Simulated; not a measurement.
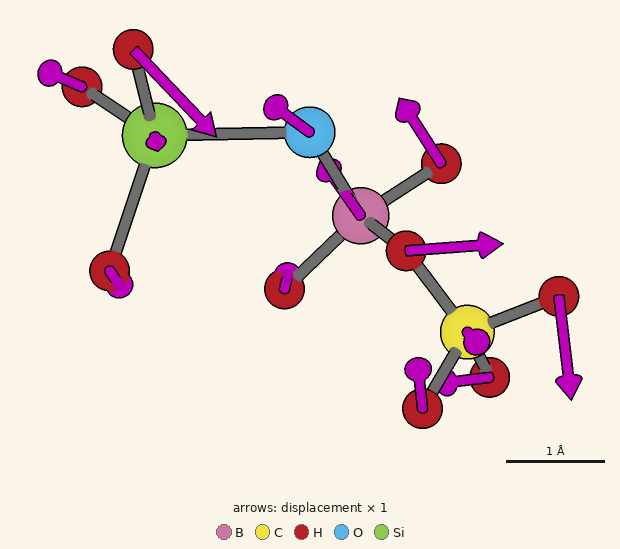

A relaxation of CH9BOSi (started from a transition state, displaced along its imaginary mode). The starting structure is drawn; purple arrows show the displacements, at their true length. The two geometries are superimposed by the best rigid fit.

A ball-and-stick model, seen from a free direction.

Computed with RKS PBE0-D4/def2-TZVP. Settings: force threshold 0.005 eV/Å; at most 200 steps.

> What happened in the run?

The energy falls by 149.4 kJ/mol in 61 accepted moves (76 points after the start). The largest force component goes from 2.4 to 0.0042 eV/Å. The line search rejected the trial steps at points 17, 27, 33, 45, 48, 50, 57, 60 and more of the run, counted from 0. 1 step only repeated the SCF at the same geometry. The forces were under the threshold at step 55 (counted from 0), but the run went on from there. The atom that moves furthest after the best rigid fit is an H atom (1.25 Å). Largest moves by element: H 1.25 Å, B 1.15 Å, O 1.08 Å, C 0.76 Å, Si 0.25 Å. Near-neighbour distances that change, for instance: B–H 1.405 → 3.252 Å, B–C 1.900 → 3.658 Å, B–O 1.480 → 1.346 Å, O–Si 1.625 → 1.658 Å. Bonds break, among them: B–H (1.41 → 3.25 Å). Among the angles between lasting bonds that change: H–C–H 131.9° → 109.8°, B–O–Si 119.9° → 132.0°, H–C–H 98.5° → 109.3°. Among other motions, groups turn about O–Si by about 55°. The run took 3.1 min on 4 threads of Arm Neoverse V1, on a shared host.
